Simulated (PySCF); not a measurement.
**PHF2 (difluorophosphine) at 6 levels**

We compute a comparison of 6 runs (B3LYP/STO-6G, PBE/STO-6G, MP2/STO-6G, BCCD(T)/STO-6G, CCSDTQ/STO-6G, QCISD(T)/STO-6G) of PHF2 (difluorophosphine). The job is set up through a Python script.

The calculation is run with PySCF 2.14.0.

7 further runs of the same task are left out: 2 that didn't finish, 5 set aside as unsound or not needed.

## 1. Starting point

PHF2: 4 atoms, total charge 0, spin state singlet. SMILES: `FPF`. The F1–P2 distance was set to 2.425 Å, away from the relaxed value. At this shape a bond of the SMILES string is far longer than usual.

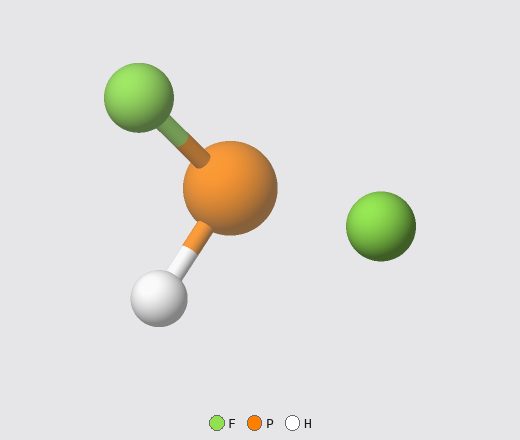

Viewed from a chosen angle; fluorine green, phosphorus orange, hydrogen white.

## 2. A single-point energy at B3LYP/STO-6G (run 1)

calc.py reads:

```python
from pyscf import gto, dft

mol = gto.Mole()
mol.atom = '''
F        1.811439       1.122321      -0.136077
P       -0.020800      -0.433020      -0.460000
F       -1.177160       0.665480      -0.195640
H       -0.002740      -0.836340       0.899690
'''
mol.verbose = 4
mol.max_memory = 1860
mol.basis = 'sto-6g'
mol.spin = 0
mol.build()

mf = dft.RKS(mol)
mf.xc = 'b3lyp'
mf.grids.level = 5
mf.conv_tol = 1e-10
mf.kernel()
if not mf.converged:
    mf = mf.newton().run(mf.mo_coeff, mf.mo_occ)

e_tot = mf.e_tot
print('Final energy', e_tot)
```

Run with:

```sh
OMP_NUM_THREADS=1 python calc.py
```

Standard output:

```text
PySCF version 2.14.0

[... 94 lines left out ...]
converged SCF energy = -539.223816393124
Final energy -539.2238163931245
```

Run time: 6.3 s. Hardware: 1 thread of Arm Neoverse V1, shared host; peak memory 0.2 GiB.

## 3. A single-point energy at PBE/STO-6G (run 2)

mol.xyz reads:

```xyz
4

F      1.811439     1.122321    -0.136077
P     -0.020800    -0.433020    -0.460000
F     -1.177160     0.665480    -0.195640
H     -0.002740    -0.836340     0.899690
```

calc.py reads:

```python
from pyscf import gto, dft

mol = gto.M(
    atom='mol.xyz',
    basis='sto-6g',
    verbose=3,
    max_memory=1860,
)

ks = dft.RKS(mol)
ks.xc = 'pbe'
ks.grids.level = 5
ks.conv_tol = 1e-10
ks.kernel()
if not ks.converged:
    ks = ks.newton().run(ks.mo_coeff, ks.mo_occ)

energy = ks.e_tot
print('Final energy', energy)
```

Run with:

```sh
OMP_NUM_THREADS=1 python calc.py
```

Standard output:

```text
converged SCF energy = -538.886793277132
Final energy -538.8867932771325
```

Wall time 7.8 s (1 thread of Arm Neoverse V1, shared host); peak memory 0.2 GiB.

Runs 3 to 5 aren't shown in full; the table further down has their settings and results.

## 4. The energy at QCISD(T)/STO-6G (run 6)

input.py reads:

```python
from pyscf import gto, scf, cc

system = gto.M(
    atom='''
F      3.423124     2.120879    -0.257148
P     -0.039306    -0.818289    -0.869274
F     -2.224510     1.257575    -0.369706
H     -0.005178    -1.580454     1.700168
''',
    spin=0,
    verbose=4,
    basis='sto-6g',
    max_memory=1860,
    unit='bohr',
)

calc0 = scf.RHF(system)
calc0.conv_tol = 1e-10
calc0.kernel()
if not calc0.converged:
    calc0 = calc0.newton().run(calc0.mo_coeff, calc0.mo_occ)

mycc = cc.QCISD(calc0, frozen=7)
mycc.kernel()
e_t = mycc.qcisd_t()
energy = mycc.e_tot + e_t
print(f'total energy: {energy:.8f} hartree')
```

Run with:

```sh
OMP_NUM_THREADS=1 python input.py
```

Standard output:

```text
PySCF version 2.14.0

[... 64 lines left out ...]
converged SCF energy = -537.841516158734
[... 11 lines left out ...]
Init t2, MP2 energy = -537.966579139748  E_corr(MP2) -0.12506298101334
[... 19 lines left out ...]
QCISD converged
[... 2 lines left out ...]
total energy: -538.03777196 hartree
```

It took 0.99 s on 1 thread of Arm Neoverse V1, shared host; peak memory 0.1 GiB.

## 5. All runs side by side

```tsv
run	level	integration grid	frozen core orbitals	energy (Eh)	dipole moment (D) of the reference	HOMO energy (eV)	LUMO energy (eV)	wall time
1	B3LYP/STO-6G	5	–	-539.223816	1.89	-3.14	0.38	6.3 s
2	PBE/STO-6G	5	–	-538.886793	1.85	-0.75	-0.04	7.8 s
3	MP2/STO-6G	–	7	-537.966579	2.33	-6.64	3.80	0.97 s
4	BCCD(T)/STO-6G	–	7	-538.037399	–	–	–	1.6 s
5	CCSDTQ/STO-6G	–	7	-538.037956	2.33	-6.64	3.80	22 s
6	QCISD(T)/STO-6G	–	7	-538.037772	2.33	-6.64	3.80	0.99 s
```

## 6. Results

| quantity | value |
| --- | --- |
| run 6: total energy | -538.03777 Eh |
| run 6: dipole moment (Hartree–Fock density) | 2.33 D |
| run 6: HOMO energy (Hartree–Fock orbitals) | -6.64 eV |
| run 6: LUMO energy (Hartree–Fock orbitals) | 3.80 eV |
| run 6: HOMO–LUMO gap (Hartree–Fock orbitals) | 10.44 eV |
| run 6: correlation energy (7 core orbitals frozen) | -196.3 mEh |
| run 6: (T) correction | -5.18 mEh |
| run 6: T1 diagnostic | 0.028 |

What this shows: Totals of different functionals can't be ranked against each other. In runs 1, 2, 3, 4, 5, 6 the basis is minimal, so the values are rough. All runs together took 40 s, the longest 22 s.
